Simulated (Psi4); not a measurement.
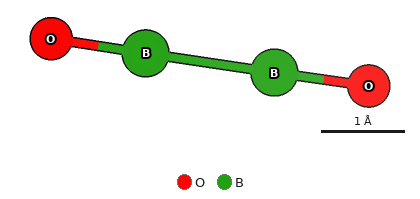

Fig. 1: The starting structure (ball-and-stick view, seen at a tilt). Bond lengths as drawn: B–B 1.62 Å and B–O 1.19 Å.

## Geometry relaxation, with input and output: B₂O₂ (part 1 of 3)

B₂O₂ (diboron dioxide), computed with M06-2X/aug-cc-pVDZ, RKS (Psi4 1.11).

The geometry comes from this level: GFN2-xTB.

## Log
```
Psi4 1.11 release

gradient() will perform analytic gradient computation.

   => Loading Basis Set <=

    Name: AUG-CC-PVDZ
    Role: ORBITAL
    Keyword: BASIS

         ---------------------------------------------------------
                                   SCF
                              RKS Reference
                        1 Threads,   1525 MiB Core
         ---------------------------------------------------------

  ==> Geometry <==

    Molecular point group: c1
    Full point group: C1

    Geometry (in Angstrom), charge = 0, multiplicity = 1:

       Center              X                  Y                   Z               Mass
    ------------   -----------------  -----------------  -----------------  -----------------
         O           -0.733966598857     0.452366639367     1.801765523189    15.994914619570
         B           -0.301086598857     0.189556639367     0.727095523189    11.009305360000
         B            0.294553401143    -0.182413360633    -0.731644476811    11.009305360000
         O            0.738463401143    -0.457283360633    -1.798634476811    15.994914619570

  Running in c1 symmetry.

  Rotational constants: A =  14995.13963  B =      0.11867  C =      0.11867 [cm^-1]
  Rotational constants: A = 449542976.70109  B =   3557.63815  C =   3557.61229 [MHz]
  Nuclear repulsion =   67.367912062511181

  Charge       = 0
  Multiplicity = 1
  Electrons    = 26
  Nalpha       = 13
  Nbeta        = 13

  ==> Algorithm <==

  SCF Algorithm Type is DF.
  DIIS enabled.
  MOM disabled.
  Fractional occupation disabled.
  Guess Type is SAD.
  Energy threshold   = 1.00e-08
  Density threshold  = 1.00e-08
  Integral threshold = 1.00e-12

  ==> Primary Basis <==

  Basis Set: AUG-CC-PVDZ
    Blend: AUG-CC-PVDZ
    Number of shells: 36
    Number of basis functions: 92
    Number of Cartesian functions: 100
    Spherical Harmonics?: true
    Max angular momentum: 2

  ==> DFT Potential <==

   => LibXC <=

    Version 7.1.2

   => Composite Functional: M06-2X <=

    Deriv               =              1
    GGA                 =           TRUE
    Meta                =           TRUE

    Exchange Hybrid     =           TRUE
    MP2 Hybrid          =          FALSE

   => Exchange Functionals <=

    1.0000   XC_HYB_MGGA_X_M06_2X

   => Exact (HF) Exchange <=

    0.5400               HF

   => Correlation Functionals <=

    1.0000   XC_MGGA_C_M06_2X

   => LibXC Density Thresholds  <==

    XC_MGGA_C_M06_2X:  1.00E-12
    XC_HYB_MGGA_X_M06_2X:  1.00E-15

   => Molecular Quadrature <=

    Radial Scheme          =       TREUTLER
    Pruning Scheme         =           NONE
    Nuclear Scheme         =       TREUTLER

    Blocking Scheme        =         OCTREE
    BS radius alpha        =              1
    Pruning alpha          =              1
    Radial Points          =             75
    Spherical Points       =            302
    Total Points           =          88320
    Total Blocks           =            739
    Max Points             =            254
    Max Functions          =             92
    Weights Tolerance      =       1.00E-15

   => Loading Basis Set <=

    Name: (AUG-CC-PVDZ AUX)
    Role: JKFIT
    Keyword: DF_BASIS_SCF

  ==> Integral Setup <==

  DFHelper Memory: AOs need 0.024 GiB; user supplied 0.592 GiB.
  SCF_SUBTYPE=INCORE selected. In-core MEM_DF algorithm will be used.
  Using in-core AOs.

  ==> MemDFJK: Density-Fitted J/K Matrices <==

    J tasked:                   Yes
    K tasked:                   Yes
    wK tasked:                   No
    Memory [MiB]:               606
    Algorithm:                 Core
    Schwarz Cutoff:           1E-12
    Mask sparsity (%):       1.4650
    Fitting Condition:        1E-10

   => Auxiliary Basis Set <=

  Basis Set: (AUG-CC-PVDZ AUX)
    Blend: AUG-CC-PVDZ-JKFIT
    Number of shells: 112
    Number of basis functions: 344
    Number of Cartesian functions: 404
    Spherical Harmonics?: true
    Max angular momentum: 3

  Cached 100.0% of DFT collocation blocks in 0.525 [GiB].

  Minimum eigenvalue in the overlap matrix is 8.1533263208E-05.
  Reciprocal condition number of the overlap matrix is 1.3174857751E-05.
    Using symmetric orthogonalization.

  ==> Pre-Iterations <==

  SCF Guess: Superposition of Atomic Densities via on-the-fly atomic UHF (no occupation information).

   -------------------------
    Irrep   Nso     Nmo
   -------------------------
     A         92      92
   -------------------------
    Total      92      92
   -------------------------

  ==> Iterations <==

                           Total Energy        Delta E     RMS |[F,P]|

   @DF-RKS iter SAD:  -198.94820753337910   -1.98948e+02   0.00000e+00
   @DF-RKS iter   1:  -199.95623695755194   -1.00803e+00   8.59946e-03 DIIS/ADIIS
   @DF-RKS iter   2:  -199.43034796059698    5.25889e-01   1.52072e-02 DIIS/ADIIS
   @DF-RKS iter   3:  -200.19066573565397   -7.60318e-01   7.30377e-04 DIIS/ADIIS
   @DF-RKS iter   4:  -200.19346456307153   -2.79883e-03   2.14982e-04 DIIS/ADIIS
   @DF-RKS iter   5:  -200.19360813834155   -1.43575e-04   5.93858e-05 DIIS
   @DF-RKS iter   6:  -200.19361944695288   -1.13086e-05   8.20268e-06 DIIS
   @DF-RKS iter   7:  -200.19361963146707   -1.84514e-07   4.02278e-06 DIIS
   @DF-RKS iter   8:  -200.19361968163076   -5.01637e-08   8.78935e-07 DIIS
   @DF-RKS iter   9:  -200.19361968467388   -3.04311e-09   3.12195e-08 DIIS
   @DF-RKS iter  10:  -200.19361968468596   -1.20792e-11   4.15505e-09 DIIS
  Energy and wave function converged.

  ==> Post-Iterations <==

   Electrons on quadrature grid:
      Ntotal   =   26.0000002779 ; deviation = 2.779e-07

    Orbital Energies [Eh]
    ---------------------

    Doubly Occupied:

       1A    -19.686100     2A    -19.686091     3A     -7.122701
       4A     -7.122175     5A     -1.155397     6A     -1.154474
       7A     -0.615052     8A     -0.547503     9A     -0.528980
      10A     -0.485400    11A     -0.485399    12A     -0.462136
      13A     -0.462135

    Virtual:

      14A     -0.052063    15A     -0.052060    16A     -0.000989
      17A      0.013658    18A      0.025180    19A      0.025180
      20A      0.047118    21A      0.047118    22A      0.047371
      23A      0.071838    24A      0.153568    25A      0.161401
      26A      0.165128    27A      0.165129    28A      0.166907
      29A      0.176303    30A      0.176423    31A      0.178371
      32A      0.178375    33A      0.196851    34A      0.196853
      35A      0.206869    36A      0.268711    37A      0.268711
      38A      0.341382    39A      0.353612    40A      0.380891
      41A      0.380933    42A      0.434756    43A      0.435853
      44A      0.436263    45A      0.474880    46A      0.474895
      47A      0.538109    48A      0.616722    49A      0.659561
      50A      0.660154    51A      0.665420    52A      0.761832
      53A      0.761836    54A      0.860351    55A      0.860388
      56A      0.873728    57A      0.873732    58A      0.927780
      59A      0.927788    60A      0.927844    61A      0.935485
      62A      1.046777    63A      1.112304    64A      1.112310
      65A      1.142365    66A      1.142519    67A      1.237143
      68A      1.243425    69A      1.243630    70A      1.285054
      71A      1.440077    72A      1.440095    73A      1.596566
      74A      1.596610    75A      1.854128    76A      1.913271
      77A      1.913359    78A      2.011628    79A      2.038560
      80A      2.316217    81A      3.257120    82A      3.257197
      83A      3.271901    84A      3.271908    85A      3.314408
      86A      3.314486    87A      3.320474    88A      3.386979
      89A      3.387460    90A      3.568367    91A      3.752222
      92A      3.809323

    Final Occupation by Irrep:
              A
    DOCC [    13 ]
    NA   [    13 ]
    NB   [    13 ]

  @DF-RKS Final Energy:  -200.19361968468596

   => Energetics <=

    Nuclear Repulsion Energy =             67.3679120625111807
    One-Electron Energy =                -406.0448034208661738
    Two-Electron Energy =                 150.6291191640480349
    DFT Exchange-Correlation Energy =     -12.1458474903790172
    Empirical Dispersion Energy =           0.0000000000000000
    VV10 Nonlocal Energy =                  0.0000000000000000
    Total Energy =                       -200.1936196846859559

Computation Completed

Properties will be evaluated at   0.000000,   0.000000,   0.000000 [a0]

Properties computed using the SCF density matrix

 Multipole Moments:

 ------------------------------------------------------------------------------------
     Multipole            Electronic (a.u.)      Nuclear  (a.u.)        Total (a.u.)
 ------------------------------------------------------------------------------------

 L = 1.  Multiply by 2.5417464519 to convert [e a0] to [Debye]
 Dipole X            :         -0.0158391            0.0062520           -0.0095871
 Dipole Y            :          0.0173328           -0.0068359            0.0104969
 Dipole Z            :         -0.0111246            0.0043532           -0.0067714
 Magnitude           :                                                    0.0157464

 ------------------------------------------------------------------------------------

	total time  =          4 seconds =       0.07 minutes

         ------------------------------------------------------------
                                   SCF GRAD
         ------------------------------------------------------------

  ==> Geometry <==

    Molecular point group: c1
    Full point group: C1

    Geometry (in Angstrom), charge = 0, multiplicity = 1:

       Center              X                  Y                   Z               Mass
    ------------   -----------------  -----------------  -----------------  -----------------
         O           -0.733966598857     0.452366639367     1.801765523189    15.994914619570
         B           -0.301086598857     0.189556639367     0.727095523189    11.009305360000
         B            0.294553401143    -0.182413360633    -0.731644476811    11.009305360000
         O            0.738463401143    -0.457283360633    -1.798634476811    15.994914619570

  Nuclear repulsion =   67.367912062511181

  ==> Basis Set <==

  Basis Set: AUG-CC-PVDZ
    Blend: AUG-CC-PVDZ
    Number of shells: 36
    Number of basis functions: 92
    Number of Cartesian functions: 100
    Spherical Harmonics?: true
    Max angular momentum: 2

  ==> DFJKGrad: Density-Fitted SCF Gradients <==

    Gradient:                    1
    J tasked:                  Yes
    K tasked:                  Yes
    wK tasked:                  No
    Integrals threads:           1
    Memory [MiB]:             1144
    Schwarz Cutoff:          1E-12
    Fitting Condition:       1E-10

   => Auxiliary Basis Set <=

  Basis Set: (AUG-CC-PVDZ AUX)
    Blend: AUG-CC-PVDZ-JKFIT
    Number of shells: 112
    Number of basis functions: 344
    Number of Cartesian functions: 404
    Spherical Harmonics?: true
    Max angular momentum: 3

   => Molecular Quadrature <=

    Radial Scheme          =       TREUTLER
    Pruning Scheme         =           NONE
    Nuclear Scheme         =       TREUTLER

    Blocking Scheme        =         OCTREE
    BS radius alpha        =              1
    Pruning alpha          =              1
    Radial Points          =             75
    Spherical Points       =            302
    Total Points           =          88320
    Total Blocks           =            739
    Max Points             =            254
    Max Functions          =             92
    Weights Tolerance      =       1.00E-15

  -Total Gradient:
     Atom            X                  Y                   Z
    ------   -----------------  -----------------  -----------------
       1        0.006312512086    -0.004042108209    -0.015362557135
       2       -0.001295795200     0.001117592994     0.003226519258
       3        0.001313127474    -0.001094182048    -0.003491306635
       4       -0.006310881729     0.003998298329     0.015638794373

	total time  =          1 seconds =       0.02 minutes

    			-----------------------------------------

    			 OPTKING 3.0: for geometry optimizations

    			        with contributions from

    			-----------------------------------------

	                            ===> Fragment 1 <==

	 Z (Atomic Numbers)          Masses                          Geom
	       8.000000            15.994915         -1.38699586  0.85484906  3.40484338
	       5.000000            11.009305         -0.56897121  0.35821013  1.37401141
	       5.000000            11.009305          0.55662526 -0.34471129 -1.38260768
	       8.000000            15.994915          1.39549358 -0.86414031 -3.39892656

	 - Coordinate -           - BOHR/RAD -       - ANG/DEG -
	 R(1,2)           =         2.245015           1.188011
	 R(2,3)           =         3.059414           1.618972
	 R(3,4)           =         2.244782           1.187888
	 L(1,2,3)         =         3.131685         179.432353
	 l(1,2,3)         =         3.141593         180.000000
	 L(2,3,4)         =         3.134959         179.619934
	 l(2,3,4)         =         3.141593         180.000000

	        --- Internal Coordinate Step in ANG or DEG, aJ/ANG or AJ/DEG ---
	-------------------------------------------------------------------------------
	           Coordinate      Previous         Force          Change          New
	           ----------      --------        ------          ------        ------
	               R(1,2)       1.18801        0.14081        0.00813       1.19614
	               R(2,3)       1.61897        0.11083        0.03141       1.65038
	               R(3,4)       1.18789        0.14279        0.00824       1.19613
	             L(1,2,3)     179.43235        0.00005        0.14436     179.57671
	             l(1,2,3)     180.00000       -0.00000       -0.01206     179.98794
	             L(2,3,4)     179.61993        0.00003        0.08754     179.70748
	             l(2,3,4)     180.00000        0.00001        0.01801     180.01801
	-------------------------------------------------------------------------------

	                                 ==> Convergence Check <==

	Measures of convergence in internal coordinates in au.

	Criteria marked as inactive (o), active & met (*), and active & unmet ( ).

	----------------------------------------------------------------------------------------------~
	   Step    Total Energy     Delta E     Max Force     RMS Force      Max Disp      RMS Disp   ~
	----------------------------------------------------------------------------------------------~
	  Convergence Criteria     1.00e-06 *    3.00e-04 *             o    1.20e-03 *             o~
	----------------------------------------------------------------------------------------------~
	     1    -200.19361968   -2.00e+02      1.73e-02      1.05e-02 o    5.94e-02      2.39e-02 o  ~
	----------------------------------------------------------------------------------------------

Next Geometry in Ang
	Fragment 1 (Ang)

	    O  -0.7433313154   0.4586743666   1.8228402192
	    B  -0.3064035335   0.1920253415   0.7417529203
	    B   0.3010993798  -0.1862327368  -0.7454011095
	    O   0.7465990736  -0.4622404139  -1.8206099372

    Structure for next step:
    Molecular point group: c1
    Full point group: C1

    Geometry (in Angstrom), charge = 0, multiplicity = 1:

    O           -0.743217860246     0.458549683672     1.822923370261
    B           -0.306290078356     0.191900658551     0.741836071311
    B            0.301212834935    -0.186357419795    -0.745317958476
    O            0.746712528679    -0.462365096858    -1.820526786101

gradient() will perform analytic gradient computation.

  ==> Geometry <==

    Molecular point group: c1
    Full point group: C1

    Geometry (in Angstrom), charge = 0, multiplicity = 1:

       Center              X                  Y                   Z               Mass
    ------------   -----------------  -----------------  -----------------  -----------------
         O           -0.743217860246     0.458549683672     1.822923370261    15.994914619570
         B           -0.306290078356     0.191900658551     0.741836071311    11.009305360000
         B            0.301212834935    -0.186357419795    -0.745317958476    11.009305360000
         O            0.746712528679    -0.462365096858    -1.820526786101    15.994914619570

  Running in c1 symmetry.

  Rotational constants: A =  25271.20805  B =      0.11571  C =      0.11571 [cm^-1]
  Rotational constants: A = 757611757.71291  B =   3468.78285  C =   3468.76802 [MHz]
  Nuclear repulsion =   66.658347794900976
```

Run time: the Psi4 run behind this (4 atoms in its input) took 17 s on one thread of AMD EPYC 9R45 (Zen 5). Command: `psi4 job.dat job.out -n 1`. The host was shared with other jobs, which can slow a run.
